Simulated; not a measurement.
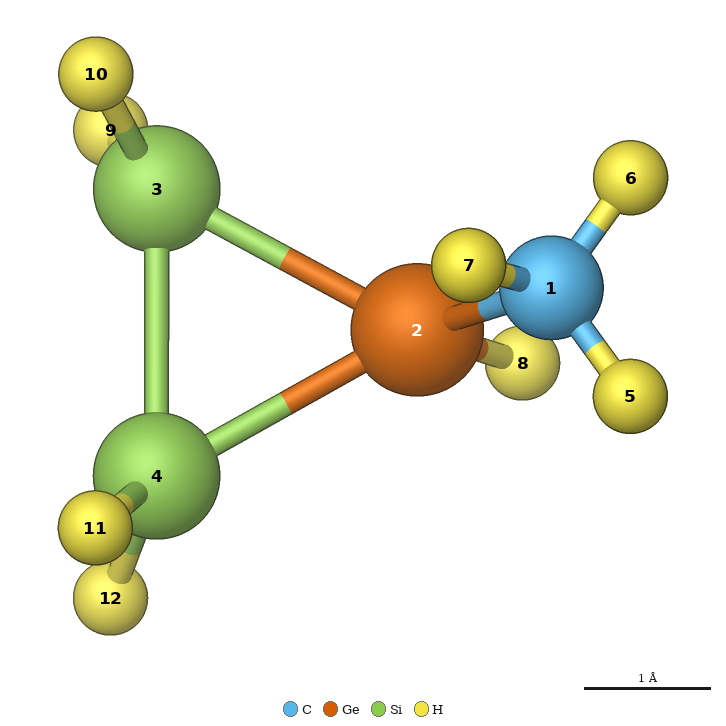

The view is orthographic, and the bar gives the scale. The geometry was computed by an optimisation with PBE0-D4/def2-TZVP. No frequency run is at hand to confirm it as a minimum.

Give an XYZ file in the frame of the picture: x to the right, y up, z towards the viewer, origin at the mean of the atomic positions.

```xyz
12
CH8GeSi2
C    1.77   0.24   1.15
Ge   0.70  -0.10  -0.45
Si  -1.37   1.03  -0.79
Si  -1.37  -1.26  -0.32
H    2.40  -0.63   1.37
H    2.40   1.12   1.00
H    1.11   0.42   2.00
H    1.54  -0.36  -1.71
H   -1.74   1.50  -2.15
H   -1.86   1.94   0.27
H   -1.86  -1.67   1.02
H   -1.74  -2.23  -1.38
```

The PBE0-D4/def2-TZVP relaxation behind this (12 atoms in its input) needed 35 s of wall time on 4 threads of Arm Neoverse V1. The host was shared, so the time is rough. The program was a development build.
